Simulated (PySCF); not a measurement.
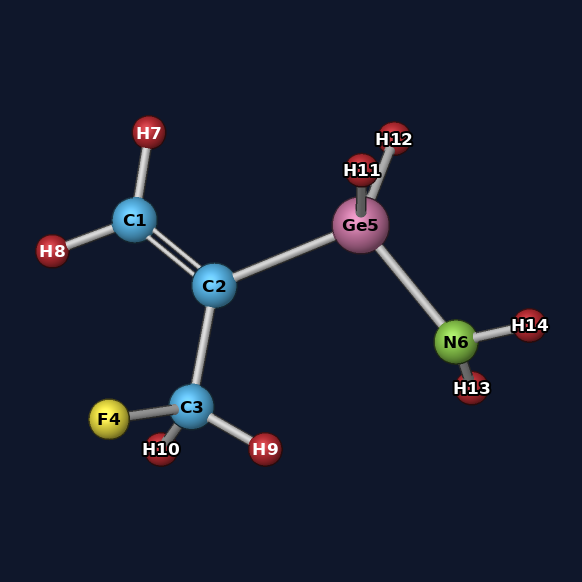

The questions are on isotropic NMR shieldings of the H atoms. Geometry: an image of a reaction path computed with GFN2-xTB, not a minimum. Properties computed with GIAO PBE0/pcSseg-1 NMR shielding, non-relativistic, gas phase (PySCF 2.14.0).

Give the isotropic NMR shieldings of the H atoms atom by atom.

| atom | σ (ppm) |
| --- | --- |
| H7 | 25.32 |
| H8 | 24.82 |
| H9 | 26.06 |
| H10 | 26.71 |
| H11 | 26.89 |
| H12 | 26.61 |
| H13 | 32.14 |
| H14 | 31.70 |

The PBE0/pcSseg-1 NMR shielding run behind this (14 atoms in its input) needed 52 s of wall time on one thread (processor not recorded).
